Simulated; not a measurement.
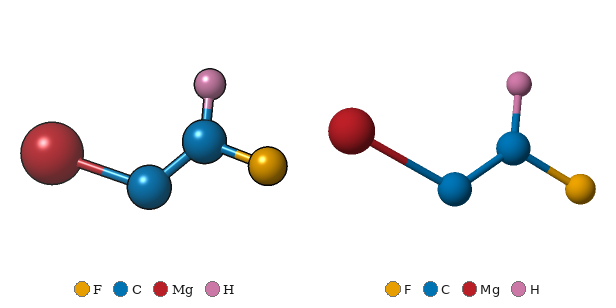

Both panels show the same species.

The computed structure is the end point of a PBE0-D4/def2-TZVP optimisation. No frequency run is at hand to confirm it as a minimum.

> What is the molecular formula?

C₂HFMg, 5 atoms: 2 carbon, 1 hydrogen, 1 fluorine and 1 magnesium.

> How many bonds of each kind are drawn?

1 C–F, 1 C–C, 1 C–Mg, 1 C–H. Sticks follow a distance rule.

> How many atoms are distinct by symmetry?

5: 1 F, 1 C, 1 C, 1 Mg, 1 H.

More results for the same structure follow; atom numbers are the same in all pictures, views and colours differ.

### Shape

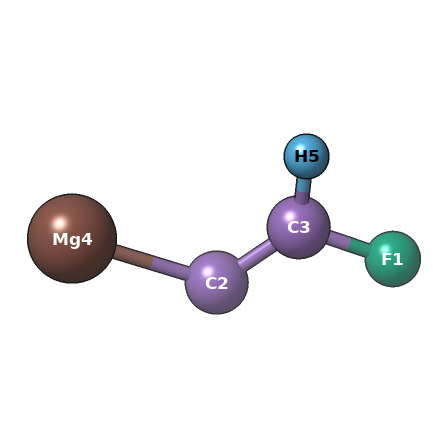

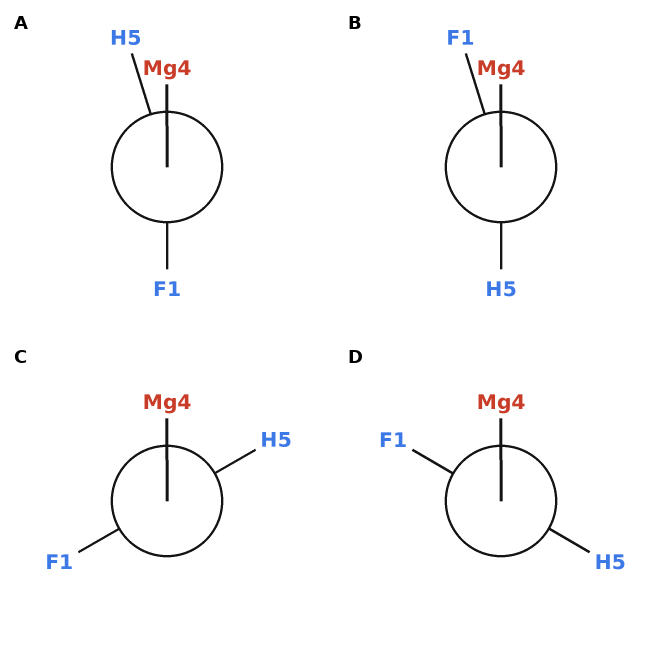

Atoms fade into the background with distance from the viewer. Bonds that would overlap in a projection are set slightly apart. No frequency run is at hand to confirm it as a minimum.

> Which Newman projection shows the view along C2–C3, with C2 in front?

A. The torsion angle Mg4–C2–C3–F1 is 180°, antiperiplanar (anti).

### Dipole moment

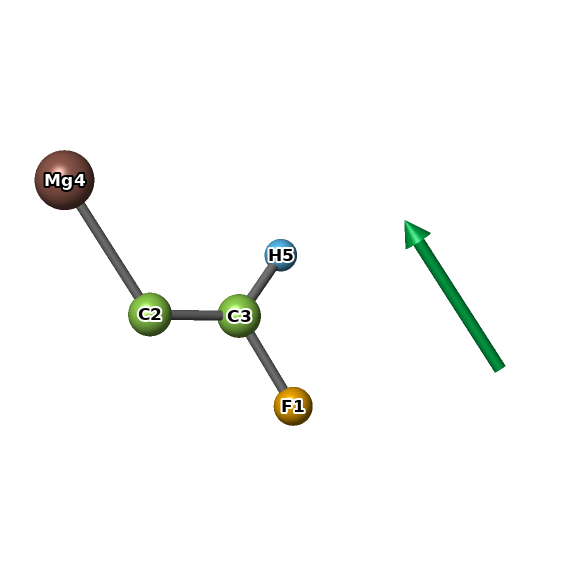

The arrow beside the molecule shows the direction of the dipole moment, from the negative to the positive end (its length means nothing). No frequency run is at hand to confirm it as a minimum. Method: RKS PBE0-D4/def2-TZVP.

> How large is the dipole moment?

5.00 D; it points from the side of F1 to the side of Mg4 (the outermost atoms at the two ends).

### Electronic properties

No frequency run is at hand to confirm it as a minimum. Level of theory: RKS PBE0-D4/def2-TZVPP.

> Estimate the HOMO energy (Kohn–Sham orbital).

−5.46 eV.

> What is the LUMO energy (Kohn–Sham orbital)?

−3.18 eV.

### Charges

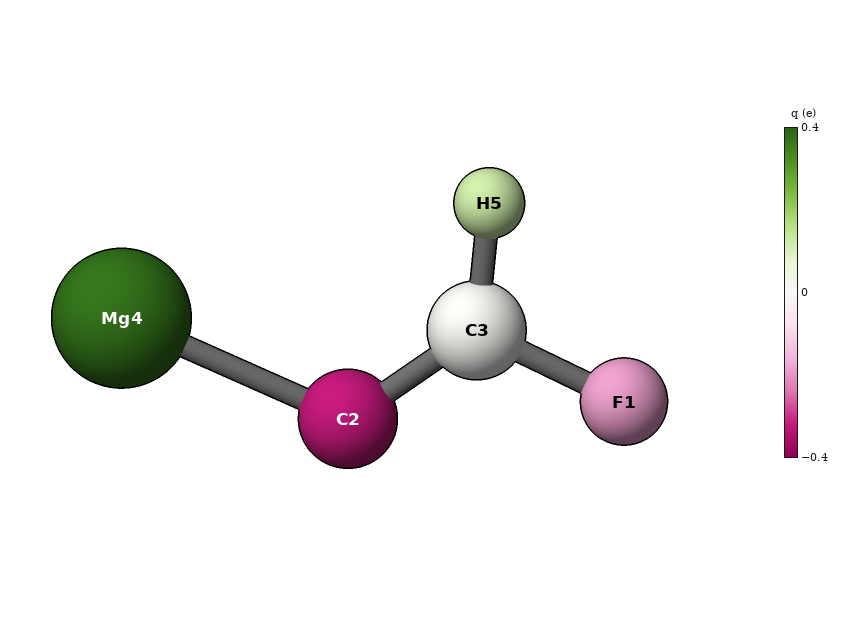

Atoms are coloured by their Mulliken charges. No frequency run is at hand to confirm it as a minimum. Method: RKS PBE0-D4/def2-TZVP.

Give the Mulliken charges atom by atom.

| atom | value (e) |
| --- | --- |
| F1 | −0.19 |
| C2 | −0.32 |
| C3 | 0.01 |
| Mg4 | 0.37 |
| H5 | 0.12 |

Mulliken values depend strongly on the basis set and can even reverse the polarity of a bond.

Wall-clock times with 5 atoms in the input: PBE0-D4/def2-TZVPP, 1.9 s; PBE0-D4/def2-TZVP, 18 s. They ran on 2 threads of Arm Neoverse V1. Launch command: `dft run in.yaml --threads 2 --pin off --events-out ev --progress --plain --max-ram 4352MiB`. This isn't a like-for-like benchmark. The hosts were shared, and the program was a development build.
